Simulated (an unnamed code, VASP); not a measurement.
# HfGe in two plane-wave programs

Aim: how closely do two programs agree when they are given the same cell, functional and k mesh? The cell is invented: As first built, before any earlier steps moved the atoms: it takes the Zr structure with all of its atoms replaced by other elements, volume scaled by an estimate. It may not be a known or stable phase. The cell comes out of the VASP series on this material, whose earlier steps may have relaxed, scaled or displaced it; both programs get it as it stands.

Calculated with the unnamed code; plane waves, with VASP 6.6.1 beside it; band structure at PBE and electric field gradients at PBE.

### Step 1. Set-up

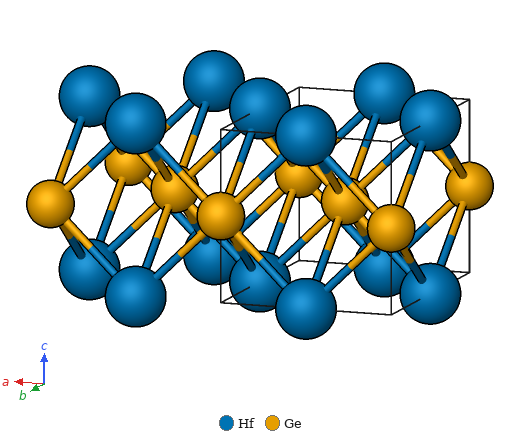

The starting structure, seen from a free direction (hafnium blue, germanium orange). 2×1×1 cells are drawn. This picture shows the conventional cell, with its axes. Some periodic images of atoms are drawn too.

As a file:

```xyz
2
Lattice="1.9696 -2.4875 0.0000 1.9696 2.4875 0.0000 0.0000 0.0000 3.8373" Properties=species:S:1:pos:R:3 pbc="T T T"
Hf    1.9696    0.0000    0.0000
Ge    0.0000    0.0000    1.9187
```

### Step 2. VASP: band structure, PBE

Levels along a path test the potential and the projectors away from the mesh points.

Lines of VASP's logs that name or quote its potential files are left out.

File INCAR:

```
SYSTEM = HfGe
PREC = Accurate
ENCUT = 410
EDIFF = 1E-06
NELM = 100
ISMEAR = 0
SIGMA = 0.05
LREAL = .FALSE.
ALGO = Normal
GGA = PE
NBANDS = 24
LORBIT = 11
LWAVE = .FALSE.
LCHARG = .FALSE.
```

File POSCAR:

```
HfGe
1.0
    1.9695974400     -2.4874511500      0.0000000000
    1.9695974400      2.4874511500      0.0000000000
    0.0000000000      0.0000000000      3.8373207900
Hf Ge
1 1
Direct
    0.5000000000      0.5000000000      0.0000000000
    0.0000000000      0.0000000000      0.5000000000
```

File KPOINTS:

```
Automatic mesh
0
Gamma
7 7 6
0 0 0
```

File KPOINTS_OPT:

```
Line mode
16
Line-mode
Reciprocal
  0.00000000   0.00000000   0.00000000 GAMMA
  0.40674216   0.40674216   0.00000000 X

  0.40674216   0.40674216   0.00000000 X
  0.00000000   0.50000000   0.00000000 S

  0.00000000   0.50000000   0.00000000 S
  0.00000000   0.50000000   0.50000000 R

  0.00000000   0.50000000   0.50000000 R
  0.40674216   0.40674216   0.50000000 A

  0.40674216   0.40674216   0.50000000 A
  0.00000000   0.00000000   0.50000000 Z

  0.00000000   0.00000000   0.50000000 Z
  0.00000000   0.00000000   0.00000000 GAMMA

  0.00000000   0.00000000   0.00000000 GAMMA
 -0.50000000   0.50000000   0.00000000 Y

 -0.50000000   0.50000000   0.00000000 Y
 -0.40674216   0.59325784   0.00000000 X1

 -0.40674216   0.59325784   0.00000000 X1
 -0.40674216   0.59325784   0.50000000 A1

 -0.40674216   0.59325784   0.50000000 A1
 -0.50000000   0.50000000   0.50000000 T

 -0.50000000   0.50000000   0.50000000 T
 -0.50000000   0.50000000   0.00000000 Y

  0.00000000   0.00000000   0.50000000 Z
 -0.50000000   0.50000000   0.50000000 T
```

Potentials, in the order of the species: Hf_pv and Ge_d (PBE family, release 64).

The run is started by

```
> mpirun -np 1 vasp_std
```

Numbers of over 12 decimals in the logs are rounded to 6 here.

Log:

```text
[banner, memory and clock lines left out]
running    1 mpi-ranks, on    1 nodes
 distrk:  each k-point on    1 cores,    1 groups
 distr:  one band on    1 cores,    1 groups

 POSCAR found type information on POSCAR HfGe
 POSCAR found :  2 types and       2 ions
 LDA part: xc-table for (Slater+PW92), standard interpolation
 POSCAR, INCAR and KPOINTS ok, starting setup
 FFT: planning ... GRIDC
 FFT: planning ... GRID_SOFT
 FFT: planning ... GRID
 WAVECAR not read
 entering main loop
       N       E                     dE             d eps       ncg     rms          rms(c)
DAV:   1     0.133755868391E+03    0.13376E+03   -0.10339E+04  3888   0.196E+03
DAV:   2    -0.303891852338E+00   -0.13406E+03   -0.12701E+03  3384   0.453E+02
DAV:   3    -0.156789659416E+02   -0.15375E+02   -0.15279E+02  3808   0.803E+01
DAV:   4    -0.159897877620E+02   -0.31082E+00   -0.31074E+00  3432   0.120E+01
DAV:   5    -0.159931898984E+02   -0.34021E-02   -0.34021E-02  3696   0.146E+00    0.406E+01
DAV:   6    -0.154392984105E+02    0.55389E+00   -0.97607E-01  4280   0.441E+00    0.265E+01
DAV:   7    -0.153807015434E+02    0.58597E-01   -0.39448E-01  3824   0.513E+00    0.260E+00
DAV:   8    -0.153663423012E+02    0.14359E-01   -0.45807E-02  3288   0.122E+00    0.722E-01
DAV:   9    -0.153657715453E+02    0.57076E-03   -0.53100E-03  4264   0.682E-01    0.383E-01
DAV:  10    -0.153657411310E+02    0.30414E-04   -0.15291E-04  3288   0.755E-02    0.123E-01
DAV:  11    -0.153657440263E+02   -0.28953E-05   -0.10785E-05  4216   0.339E-02    0.144E-02
DAV:  12    -0.153657438782E+02    0.14817E-06   -0.55807E-07  2200   0.612E-03
   1 F= -.15365744E+02 E0= -.15365441E+02  d E =-.606023E-03
 Start KPOINTS_OPT (optional k-point list driver)
k-point batch [1-64\192]
       N       E                     dE             ncg
DAV:   1    -0.957092902798E+04   -0.56153E+05     3848
DAV:   2    -0.184407836888E+05   -0.88699E+04     3472
DAV:   3    -0.194112575718E+05   -0.97047E+03     3736
DAV:   4    -0.194312076087E+05   -0.19950E+02     3328
DAV:   5    -0.194314343999E+05   -0.22679E+00     3632
DAV:   6    -0.194314389967E+05   -0.45968E-02     3464
DAV:   7    -0.194314391203E+05   -0.12361E-03     3712
DAV:   8    -0.194314391239E+05   -0.35836E-05     2648
DAV:   9    -0.194314391242E+05   -0.34461E-06     2248
[...]
k-point batch [129-192\192]
       N       E                     dE             ncg
DAV:   1    -0.943708376097E+04   -0.66945E+05     3800
DAV:   2    -0.184249371967E+05   -0.89879E+04     3384
DAV:   3    -0.194451152099E+05   -0.10202E+04     3768
DAV:   4    -0.194668414037E+05   -0.21726E+02     3344
DAV:   5    -0.194670760777E+05   -0.23467E+00     3688
DAV:   6    -0.194670807082E+05   -0.46305E-02     3464
DAV:   7    -0.194670808280E+05   -0.11974E-03     3752
DAV:   8    -0.194670808313E+05   -0.32973E-05     2496
DAV:   9    -0.194670808316E+05   -0.32333E-06     2328
```

From OUTCAR (step 2):

```text
ion  position               nearest neighbor table
   1  0.500  0.500  0.000-   2 2.75   2 2.75   2 2.75   2 2.75   2 3.14   2 3.14   2 3.14   2 3.14

  LATTYP: Found a base centered orthorhombic cell.
 ALAT       =     3.9391948800
 B/A-ratio  =     1.2629236307
 C/A-ratio  =     0.9741383473

 Subroutine GETGRP returns: Found  8 space group operations
 (whereof  8 operations were pure point group operations)

The static configuration has the point symmetry D_2h.

 Found     64 irreducible k-points:

   k-points           NKPTS =     64   k-points in BZ     NKDIM =     64   number of bands    NBANDS=     24

   dimension x,y,z NGX =    24 NGY =   24 NGZ =   28
   dimension x,y,z NGXF=    48 NGYF=   48 NGZF=   56

   ENCUT  =  410.0 eV  30.13 Ry    5.49 a.u.   5.24  5.24  6.34*2*pi/ulx,y,z

   NELECT =      24.0000    total number of electrons

 k-points in reciprocal lattice and weights: Automatic mesh
   0.00000000  0.00000000  0.00000000       0.003
   0.14285714  0.00000000  0.00000000       0.014
   0.28571429 -0.00000000  0.00000000       0.014
   0.42857143  0.00000000  0.00000000       0.014
   0.14285714  0.14285714  0.00000000       0.007
   0.28571429  0.14285714  0.00000000       0.014
   0.42857143  0.14285714  0.00000000       0.014
  -0.42857143  0.14285714  0.00000000       0.014
  -0.28571429  0.14285714  0.00000000       0.014
[...]
0.42857143  0.42857143  0.50000000       0.007
  -0.42857143  0.42857143  0.50000000       0.007

 average (electrostatic) potential at core
       1 -35.9735       2 -72.3346

 E-fermi :   6.4925

 k-point     1 :       0.0000    0.0000    0.0000
  band No.  band energies     occupation
    ...
      8     -17.6276      2.00000
      9      -5.0413      2.00000
     10       4.3323      2.00000
     11       5.5879      2.00000
     12       6.0350      2.00000
     13       9.2902      0.00000
     14       9.6745      0.00000
     15       9.6897      0.00000
     16      10.4330      0.00000
     17      10.4357      0.00000
    ...

 k-point     2 :       0.1429    0.0000    0.0000
  band No.  band energies     occupation
    ...
      8     -17.6256      2.00000
      9      -4.6757      2.00000
     10       4.6310      2.00000
     11       5.2301      2.00000
     12       5.5042      2.00000
     13       8.2205      0.00000
     14       9.0182      0.00000
     15       9.8710      0.00000
     16      10.4959      0.00000
     17      11.5570      0.00000
    ...

 k-point     3 :       0.2857   -0.0000    0.0000
  band No.  band energies     occupation
    ...
      8     -17.6196      2.00000
      9      -3.6417      2.00000
     10       3.1981      2.00000
     11       4.6544      2.00000
     12       5.1077      2.00000
     13       8.1466      0.00000
     14       9.1543      0.00000
     15       9.9888      0.00000
     16      11.7569      0.00000
     17      12.3234      0.00000
    ...

  Total        0.0106160      0.0104886      0.0003937      0.0000000      0.0000000      0.0000000
  in kB        0.4523581      0.4469282      0.0167746      0.0000000      0.0000000      0.0000000
  external PRESSURE =       0.3053537 kB  Pullay stress =       0.0000000 kB

  energy-cutoff  :      410.00
  volume of cell :       37.60
      direct lattice vectors                 reciprocal lattice vectors
     1.969597440 -2.487451150  0.000000000     0.253858981 -0.201008973  0.000000000
     1.969597440  2.487451150  0.000000000     0.253858981  0.201008973  0.000000000
     0.000000000  0.000000000  3.837320790     0.000000000  0.000000000  0.260598489

 POSITION                                       TOTAL-FORCE (eV/Angst)
 -----------------------------------------------------------------------------------
      1.96960      0.00000      0.00000        -0.000000      0.000000      0.000000
      0.00000      0.00000      1.91866         0.000000     -0.000000      0.000000
 -----------------------------------------------------------------------------------
    total drift:                               -0.000000     -0.000000     -0.000000

  FREE ENERGIE OF THE ION-ELECTRON SYSTEM (eV)
  ---------------------------------------------------
  free  energy   TOTEN  =       -15.3657438782 eV

  energy  without entropy=      -15.3651378552  energy(sigma->0) =      -15.36544087

 total charge
# of ion       s       p       d       tot
------------------------------------------
    1        0.305   6.370   1.654   8.329
    2        1.153   1.258  10.021  12.432
--------------------------------------------------
tot          1.458   7.628  11.675  20.761

[... 3 further parts left out ...]
```

The run ends at a pressure of 0.03 GPa.

### Step 3. The unnamed code: band structure, PBE

The unnamed code runs on its default PAW (the set named soft_2) files.

The same cell, functional, mesh and smearing now go to the unnamed code, which takes its cutoff from its data sets.

File input.yaml:

```yaml
crystal:
  lattice:
    - [1.96959744, -2.48745115, 0.0]
    - [1.96959744, 2.48745115, 0.0]
    - [0.0, 0.0, 3.83732079]
  atoms:
    - { symbol: Hf, position: [0.5, 0.5, 0.0] }
    - { symbol: Ge, position: [0.0, 0.0, 0.5] }
hamiltonian:
  xc: pbe
  pseudopotentials: { kind: paw }
kpoints:
  mp_grid: { grid: [7, 7, 6] }
  band_path:
    path:
      - [0.0, 0.0, 0.0]
      - [0.1627, 0.1627, 0.0]
      - [0.35251, 0.35251, 0.0]
      - [0.32539, 0.42539, 0.0]
      - [0.13558, 0.46891, 0.0]
      - [0.0, 0.5, 0.0]
      - [0.0, 0.5, 0.23333]
      - [0.0, 0.5, 0.46667]
      - [0.10846, 0.47513, 0.5]
      - [0.29828, 0.43161, 0.5]
      - [0.37963, 0.37963, 0.5]
      - [0.18981, 0.18981, 0.5]
      - [0.0, 0.0, 0.5]
      - [0.0, 0.0, 0.33333]
      - [0.0, 0.0, 0.1]
      - [-0.06667, 0.06667, 0.0]
      - [-0.3, 0.3, 0.0]
      - [-0.5, 0.5, 0.0]
      - [-0.4627, 0.5373, 0.0]
      - [-0.41918, 0.58082, 0.0]
      - [-0.40674, 0.59326, 0.1]
      - [-0.40674, 0.59326, 0.33333]
      - [-0.40674, 0.59326, 0.5]
      - [-0.45026, 0.54974, 0.5]
      - [-0.49378, 0.50622, 0.5]
      - [-0.5, 0.5, 0.36667]
      - [-0.5, 0.5, 0.13333]
      - [-0.03333, 0.03333, 0.5]
      - [-0.26667, 0.26667, 0.5]
      - [-0.5, 0.5, 0.5]
    npoints: 1
scf:
  occupations: { method: gaussian, width: 0.05 }
  n_extra_bands: 7
output:
  forces: true
  stress: true
  eigenvalues: true
```

The run is started by

```
> dft run input.yaml --threads 2 --pin off --max-ram 4608MiB --backend cpu --events-out ev --progress --plain --runs-dir out
```

Log:

```text
scf.n_extra_bands = 7 over 20 filled bands (N_el = 40.0): the run solves 27 bands
Engine: dft, aarch64-unknown-linux-gnu
Pseudopotentials: kind: paw
Pseudopotential: Hf, paw, valence charge 26, recommended cutoff 420 eV (normal), Hf.paw
Pseudopotential: Ge, paw, valence charge 14, recommended cutoff 420 eV (normal), Ge.paw
Functional definition: PBE
  parameter kappa = 0.804
  parameter beta = 0.066725
  exchange = pbe_x(kappa = kappa, mu = beta*pi^2/3)
  correlation = pbe_c(beta = beta)
Crystal: 2 atoms, lattice volume = 37.600 Å³
Basis set: ecut = 420 eV, 751 PW (Γ), exchange–correlation on 48×48×54 points (8 copies of the dense FFT grid, shifted against one another)
Bands: 27, of which v1, the nominal top of the filled ones, is band 20 counted from 1 (19 counted from 0)
Symmetry: 8 space group operations
Space group: Cmmm (ITA 65), of the structure as read, at distance tolerance 3.4e-5 Å
k-points: 64 of 294
Non-local potential: Hf, projectors of the file, l = 0: 3, l = 1: 2, l = 2: 2, l = 3: 3
Non-local potential: Ge, projectors of the file, l = 0: 2, l = 1: 2, l = 2: 3, l = 3: 1
PAW form: soft (Blöchl's): semilocal exchange-correlation on the pseudo side does not see the compensation charge
PAW one-centre angular grid: Hf, 590 points (default); XC on 64 Gauss nodes
PAW one-centre angular grid: Ge, 590 points (default); XC on 64 Gauss nodes
Initial density: superposition of atomic densities (neutral atoms: chi_scale 0, normalization atom), corrected by the library's trained network
Initial wavefunctions: pseudopotential atomic-orbital guess
Functional: x = pbe(κ = 0.804, μ = 0.219515), c = pbe(β = 0.066725)
SCF iter   1: F=—  HF=-20017.261204 eV  |F-HF|=—  |Δ(HF+E_count)|=         —  Δρ=3.84e-3  dr2=6.00e-3  ethr=1.77e-3  ⟨swp⟩=5.2  Hψ=6343  notcnv=0  defer=25
preconditioner: auto → none  [insulator: Δε(μ)=0.072 eV  Ē_g=21.584 eV  σ=0.050 eV  W_gap=0.69  n_scr=16 (ndim 8)  ℏωp=37.3 eV  f_vac=0.000  D(μ)=0.44/eV (n_scr^D=0)  ε∞_Penn≈4.0]
SCF iter   2: F=—  HF=-20017.260100 eV  |F-HF|=—  |Δ(HF+E_count)|=   1.10e-3  Δρ=1.66e-3  dr2=7.66e-4  ethr=1.50e-5  ⟨swp⟩=2.0  Hψ=2403  notcnv=0  defer=44
SCF iter   3: F=—  HF=-20017.260104 eV  |F-HF|=—  |Δ(HF+E_count)|=   3.34e-6  Δρ=2.98e-4  dr2=1.63e-5  ethr=1.92e-6  ⟨swp⟩=2.0  Hψ=1871  notcnv=0  defer=44
SCF iter   4: F=—  HF=-20017.260079 eV  |F-HF|=—  |Δ(HF+E_count)|=   2.48e-5  Δρ=9.85e-5  dr2=1.85e-6  ethr=4.08e-8  ⟨swp⟩=2.0  Hψ=2889  notcnv=0  defer=44
SCF iter   5: F=—  HF=-20017.260078 eV  |F-HF|=—  |Δ(HF+E_count)|=   5.93e-7  Δρ=2.61e-5  dr2=1.21e-7  ethr=4.63e-9  ⟨swp⟩=2.0  Hψ=2906  notcnv=0  defer=44
SCF iter   6: F=-20017.260078 eV  HF=-20017.260078 eV  |F-HF|=6.61e-9  |Δ(HF+E_count)|=   2.86e-8  Δρ=6.26e-6  dr2=7.54e-9  ethr=2.50e-10  ⟨swp⟩=7.9  Hψ=7066  notcnv=0
SCF 1 converged in 6 iterations: F = -20017.260078 eV  dr2 = 7.54e-9
  greatest PAW one-centre occupation: 0.998 electrons in one spin orbital (limit 2), on the Ge atom at site 1 (counted from 0), in its partial waves of l = 2
NSCF: frozen V_eff on 30 k-points
SCF converged after 6 iterations
Free energy (F): -20017.260078 eV
Harris-Foulkes:  -20017.260078 eV  (|F-HF|=6.61e-9)
Internal energy: -20017.259484 eV  (E = F + TS)
E sigma→0 (E₀):  -20017.259781 eV
Entropy (-TS):   -0.000594 eV (-0.297 meV/atom)
Fermi energy:    17.581350 eV
--- Per-component energies (eV) ---
  E_band       = -47.077484
  E_kinetic    = 536.291207
  E_local      = -7179.815490  (includes V_loc(G=0)·N_el)
  E_nonlocal   = -826.740095
  E_hartree    = 3321.213907
  E_xc         = -376.456848
  E_vxc        = -332.079237  (∫ρ·V_xc dr)
  E_paw        = -8946.071183  (= ΣΔE_a)
  E_vpaw       = 1112.839376  (= ΣTr[D̂ρ^β])
  E_aug_tail   = 0.000278  (compensation charges beyond the density's cutoff)
  E_ewald      = -6545.681261
  E_smearing   = -0.000594  (= −TS)
  E_closure    = -0.000000  (closes the sum)
  Σ components = -20017.260078   (vs F -20017.260078, Δ=0.00e0)
--- Forces (eV/Å), atoms counted from 1 ---
  atom   1  Hf     0.00000000     0.00000000     0.00000000
  atom   2  Ge     0.00000000     0.00000000     0.00000000
  max |Σ_I F_I| component: 3.94e-31 eV/Å
--- Stress (GPa, compression-positive) ---
        0.552543       0.000000       0.000000
        0.000000       0.656403       0.000000
        0.000000       0.000000       0.588710
  P = ⅓ Tr σ = 0.5992 GPa (5.992 kbar)
--- Band table (eV; the first three rows and the last of 64) ---
  k-point 0: bands = [... 16 lower, 6.0435, 15.4130, 16.6624, 17.1346, 20.3671, 20.7678, 20.7733, 21.5162, ... 3 higher]
  k-point 1: bands = [... 16 lower, 6.3700, 14.0290, 16.7452, 17.9605, 18.7659, 20.6248, 20.8654, 22.5564, ... 3 higher]
  k-point 2: bands = [... 16 lower, 7.2243, 12.0138, 16.9234, 17.6466, 19.1017, 19.9862, 21.0549, 23.6527, ... 3 higher]
  k-point 63: bands = [... 16 lower, 10.9574, 13.3584, 13.8076, 14.3165, 19.3793, 21.2021, 21.3096, 22.3251, ... 3 higher]
```

Elapsed: 2.5 s, on 2 threads of Arm Neoverse V2, shared host; peak memory 0.35 GiB; 4.5 s of CPU time.

### Step 4. Differences

Known differences besides the PAW data sets themselves: the data sets hold 40 valence electrons in the unnamed code (default PAW (the set named soft_2) files) and 24 in VASP; the cutoff is 420 eV in the unnamed code and 410 eV in VASP; VASP leaves aspherical gradient terms in its spheres out (LASPH is not set), the unnamed code keeps them. Total energies have different zeros and are not compared.

Compared:

```
      quantity  unnamed  VASP  difference
pressure (GPa)    0.60  0.03       +0.57
```

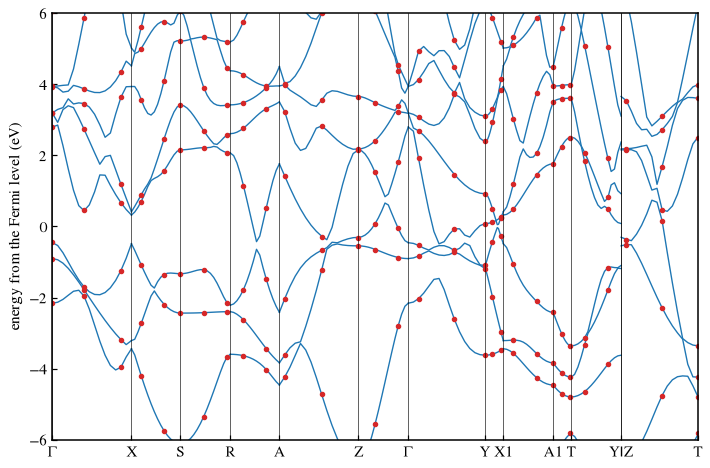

Bands from VASP (lines) and levels from the unnamed code (dots). Dots without a line are higher empty bands that the VASP plot leaves out.

Levels from 3 eV below to 2 eV above the Fermi level differ by 8 meV r.m.s. and 18 meV at most; each VASP level is matched to the nearest of the unnamed code, which flatters the figure a little.

[end of part 1 of 2]

[Lines on the potential files, build, host, timing and source positions are cut from VASP's logs without a mark.]

[Logs are printed without paths, hosts, clocks, repeated set-up lines and the standing remarks that a program may print on its own settings, such as how far it seeks lower states.]

[Hosts, paths, dates, database ids (printed as entryN), source tags and the programs' standing remarks are cut or masked in the printed files.]
